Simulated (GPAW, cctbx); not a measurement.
# Structure factors of TiB by PBE, LDA, RPBE and r²SCAN

TiB, cubic, space group F4̄3m (No. 216); a = 4.957 Å. The same cell was run with PBE, LDA, RPBE and r²SCAN in GPAW, and the bars show how far three structure factors of the conventional cell lie from those by PBE. The cell and the atoms were relaxed with PBE first. Core electrons are frozen as in free atoms, for r²SCAN as in those by PBE.

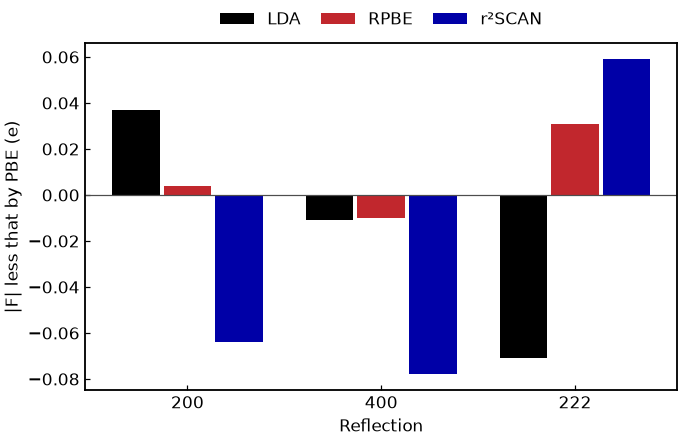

| functional | F(200) (e) | F(400) (e) | F(222) (e) |
| --- | --- | --- | --- |
| PBE | 52.054 | 49.471 | 40.960 |
| LDA | 52.091 | 49.460 | 40.889 |
| RPBE | 52.058 | 49.461 | 40.991 |
| r²SCAN | 51.990 | 49.393 | 41.019 |

The largest difference is −0.078 e, by r²SCAN on 400. For comparison, bonding itself changes |F| of 400 by −0.424 e with PBE, so the choice of functional is a small correction to it. The structure is taken as given: this run doesn't tell whether it is the form that the compound takes at room conditions.

Unless a measurement is named, the values are calculated.

Wall times of the underlying runs (TiB), on shared hosts:

| program | run | level | atoms | k-mesh | cutoff | hardware | runs | wall time |
| --- | --- | --- | --- | --- | --- | --- | --- | --- |
| GPAW | SCF and density | PBE | 2 | 8×8×8 | 550 eV | 4 MPI ranks of Arm Neoverse V2 | 1 | 5 s |
| cctbx | structure factors | – | – | – | – | 1 thread of Arm Neoverse V2 | 3 | 0.25 to 0.27 s each |
| GPAW | SCF and density | LDA | 2 | 8×8×8 | 550 eV | 4 MPI ranks of Arm Neoverse V2 | 1 | 4.8 s |
| GPAW | SCF and density | RPBE | 2 | 8×8×8 | 550 eV | 4 MPI ranks of Arm Neoverse V2 | 1 | 5.1 s |
| GPAW | SCF and density | r2SCAN | 2 | 8×8×8 | 550 eV | 4 MPI ranks of Arm Neoverse V2 | 1 | 7.8 s |

Each time is that of one step. Some steps read the files of earlier runs, which need not all be listed here.
